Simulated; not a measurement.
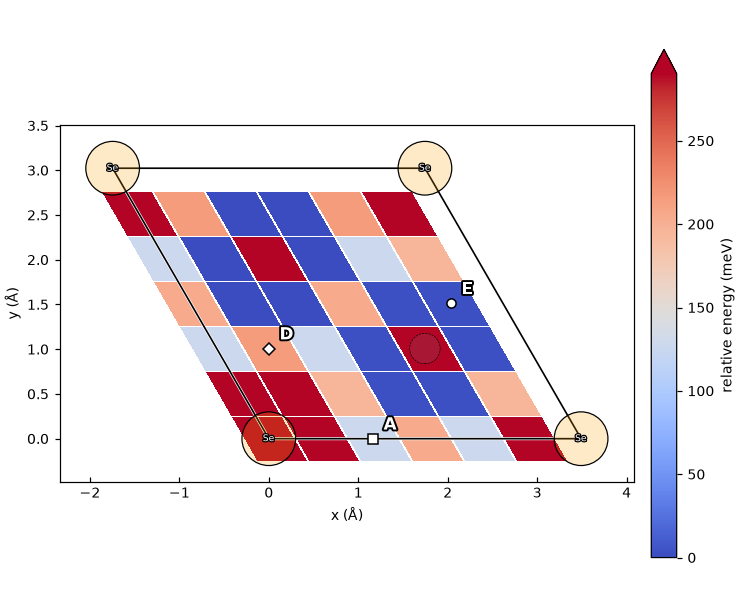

O on a two-dimensional sheet of GeSe₂ of the 1H type (3 atoms of substrate and one adsorbate in a 1 × 1 cell). O is moved over the surface cell; relaxed at each place: the height of the adsorbate's atoms and the top layer of the substrate; the origin of the map has the adsorbate above Se2. Places are given modulo a cell vector. The map is drawn in real space over the plane of the surface. The scan uses a 6 × 6 grid; 10 points were computed and 26 follow by symmetry. Energies: meV, counted from the lowest grid point. At some places the adsorbate sinks to or below the level of the top layer. With one adsorbate in each 1 × 1 cell, its nearest image is 3.5 Å away, so neighbouring adsorbates interact. Theory: DFT PBE+D3(BJ), scalar-relativistic, plane waves, PAW. Settings: cutoff 420 eV, k-mesh 9×9×1, gaussian smearing 0.1 eV, spin-polarised.

Drawn: one coloured cell a grid point, labelled circles for the atoms of the top layer and small ones for the second layer, the outline of one cell of the plane, one colour for all values above the top of the scale, lettered points.

Question: Is D the lowest point of the computed grid?

Answer: No. D lies 216 meV above the lowest grid point, which is at (1/6, 3/6) of the cell vectors [nearest 1 Se at 1.67 Å].

Question: Rank the lettered points by energy, lowest first.

Answer: E (2.8 meV), A (127 meV), D (216 meV).

PAW datasets: the set soft_1.

The run behind this (4 atoms in its input) took 43 min on one thread of Arm Neoverse V2. The command was `dft run input.yaml --threads 1 --pin off --max-ram 3072MiB --backend cpu --events-out ev --progress --plain --runs-dir out`. The host was shared with other jobs. The program was a development build.
